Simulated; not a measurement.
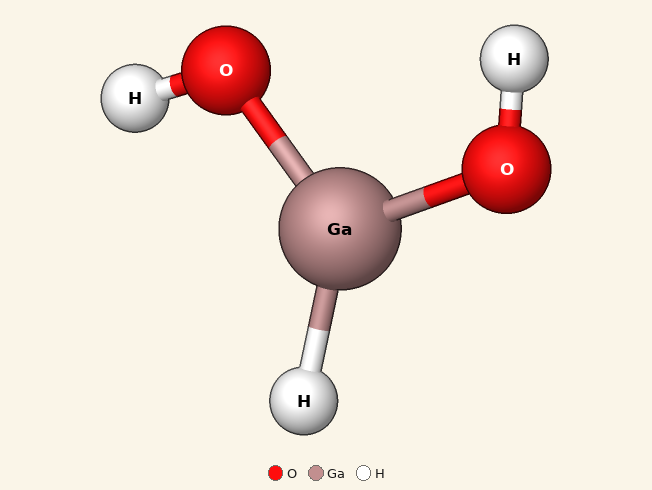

Starting geometry of the run.

Input:

```yaml
crystal:
  periodic: [false, false, false]
  atoms:
    - {symbol: O, position_ang: [-1.213195, -0.662196, -0.331643]}
    - {symbol: Ga, position_ang: [0.192712, 0.428520, -0.177701]}
    - {symbol: O, position_ang: [1.374539, -0.148614, 1.016596]}
    - {symbol: H, position_ang: [-1.873657, -0.383326, -0.968289]}
    - {symbol: H, position_ang: [0.410218, 1.739877, -0.968360]}
    - {symbol: H, position_ang: [1.109383, -0.974271, 1.429398]}
basis:
  gaussian: {orbitals: def2-SVP}
hamiltonian: {xc: {name: PBE}}
md: {timestep: 2 fs, n_steps: 20, ensemble: nvt_langevin, temperature: 300, initial_velocities: maxwell_boltzmann, friction: 0.01, seed: 24}
```

It was started with:

```sh
dft run in.yaml --threads 4 --pin off --events-out ev --progress --plain --max-ram 10444MiB
```

What the program printed (its end):

```
mean field -56499.90636267 eV, -2076.3332618160 hartree, gradient 8.8e-6 eV, S^2 0.000000; 1 other end points of the search recorded, 0 dependent functions left out
the calculation of the forces begins
reference -56499.90639829 eV, -2076.3332631251 hartree; 25, 25 occupied and 50, 50 virtual orbitals, 815 factors
md step    20: t =    40.00 fs  T =   382.2 K  F+E_penalty+E_count = -56499.90636267 eV  E_kin = 0.296398 eV  (26 SCF iters)
Total energy: -56499.90639829 eV, -2076.3332631251 hartree
Atom 0 at    -1.407567    -0.498813    -0.422975 Å, force     1.054903    -0.072682     0.731066 eV/Å
Atom 1 at     0.194610     0.368387    -0.185053 Å, force    -0.210632    -0.223634    -0.147526 eV/Å
Atom 2 at     1.350316    -0.228466     1.054535 Å, force    -0.263591    -0.705154     0.478638 eV/Å
Atom 3 at    -1.903815     0.021042    -1.058539 Å, force    -0.558971     0.360864    -0.602847 eV/Å
Atom 4 at     0.727237     1.572097    -1.047076 Å, force    -0.132789    -0.051636     0.066721 eV/Å
Atom 5 at     1.070096    -1.018293     1.587479 Å, force     0.111079     0.692242    -0.526052 eV/Å
Dipole moment:    -0.203486     0.071109    -0.123082 e Å
```

The calculation finished and met its thresholds.

Run time: a run of the calculation behind this (6 atoms in its input) needed 10 s on 4 threads of Arm Neoverse V1. The host was shared, and the program was a development build.
